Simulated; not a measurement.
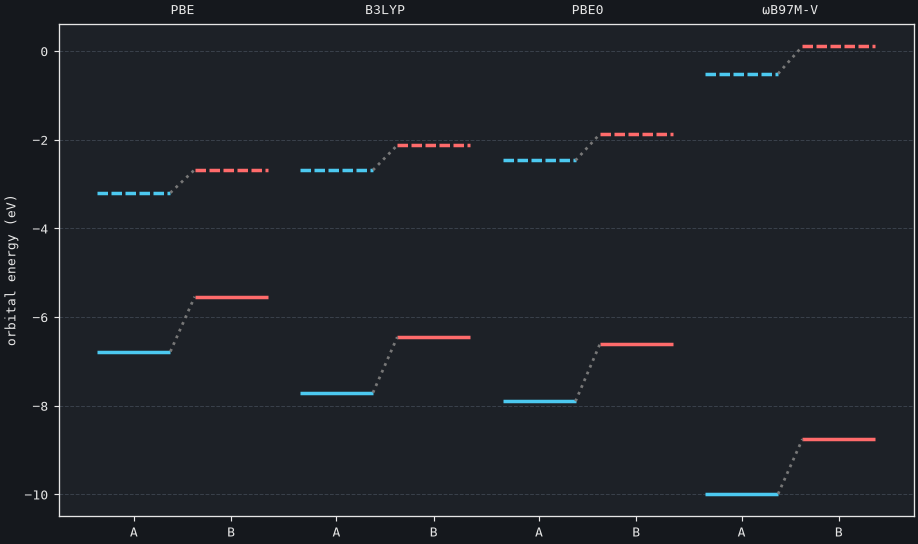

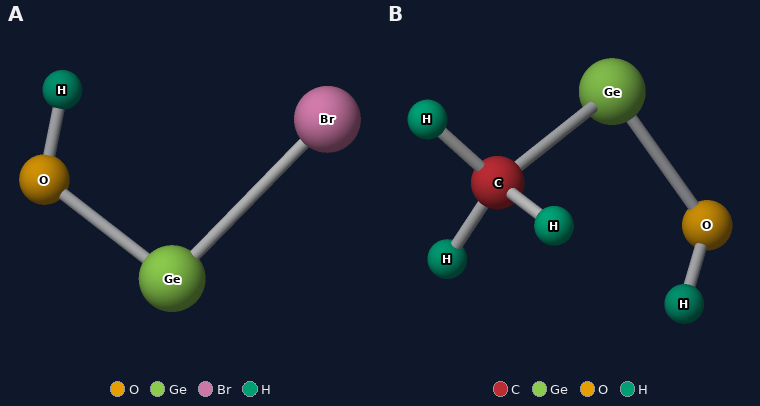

One change: A, GeHOBr (SMILES [OH][Ge][Br]), becomes B, CH₄GeO (SMILES [CH3][Ge][OH]). Br on Ge is replaced by CH₃. HOMO (solid) and LUMO (dashed) computed in def2-TZVPP at PBE0-D4/def2-TZVP geometries, both minima by their frequencies, gas phase. Empty levels above zero depend strongly on the basis.

Q: What does the change do to HOMO and LUMO?

A: PBE: the HOMO rises by 1.24 eV, the LUMO rises by 0.52 eV, and the separation goes from 3.58 to 2.87 eV. B3LYP: the HOMO rises by 1.25 eV, the LUMO rises by 0.56 eV, and the separation goes from 5.02 to 4.33 eV. PBE0: the HOMO rises by 1.28 eV, the LUMO rises by 0.59 eV, and the separation goes from 5.43 to 4.74 eV. ωB97M-V: the HOMO rises by 1.23 eV, the LUMO rises by 0.62 eV, and the separation goes from 9.48 to 8.86 eV.

Q: Do the functionals agree on the effect?

A: They agree on the direction for both levels; the HOMO shift lies between 1.23 and 1.28 eV and the LUMO shift between 0.52 and 0.62 eV, while the separations themselves differ by up to 6.0 eV between functionals.
